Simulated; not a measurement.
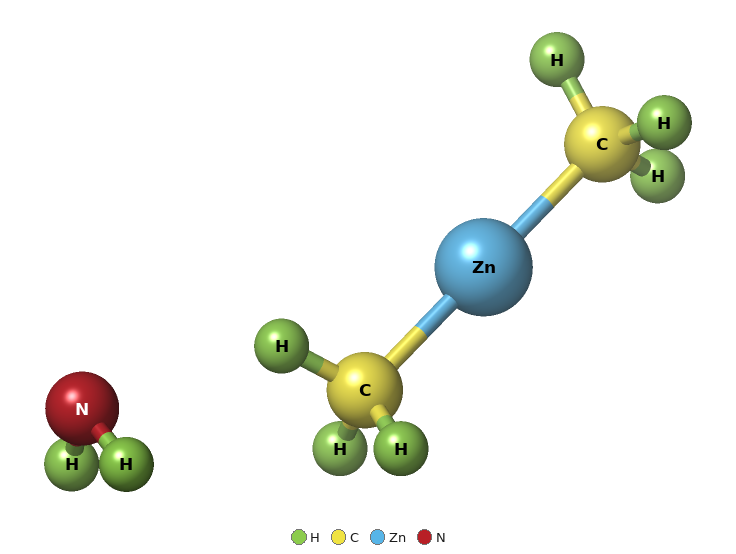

A ball-and-stick model of a molecule. Every bond is drawn as one stick, whatever its order.

Charge 0, doublet. The computed structure is the end point of a PBE0-D4/def2-TZVP optimisation.

Q: Count the atoms of each element.

A: C₂H₈NZn, 12 atoms: 2 carbon, 8 hydrogen, 1 nitrogen and 1 zinc. Judged by distances it falls into 2 fragments: C2H6Zn, NH2.

Q: Count the bonded pairs by element.

A: 6 C–H, 2 N–H, 2 C–Zn. Sticks follow a distance rule.

Timing: the PBE0-D4/def2-TZVP run behind this took 44 s of wall time on one NVIDIA H100 GPU, with 4 threads of AMD EPYC 7R13. Shared host and GPU; development build.
